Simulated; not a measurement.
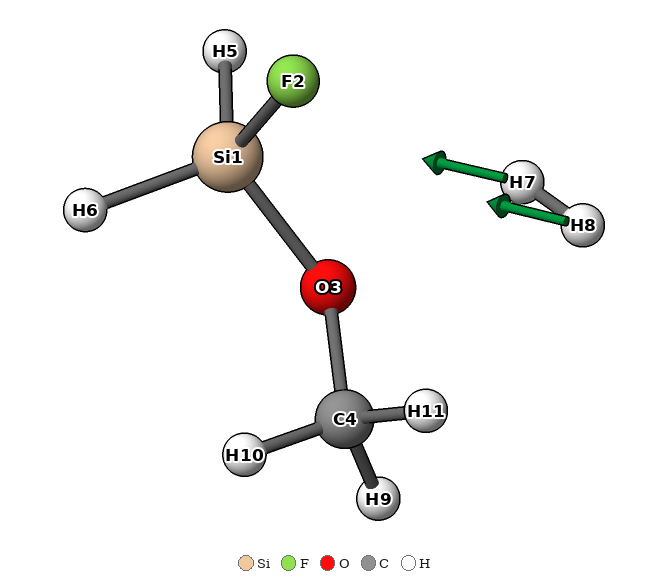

The arrows show one normal mode. Harmonic vibrations computed with RKS PBE0-D4/def2-TZVP at a stationary point of the same level.

Estimate its harmonic wavenumber.

134 cm⁻¹; it is mode 5 of 27 counted from the lowest.

Time and hardware: the PBE0-D4/def2-TZVP vibrational analysis behind this (11 atoms in its input) needed 83 s on 4 threads of Arm Neoverse V1. The host was shared, and the program was a development build.
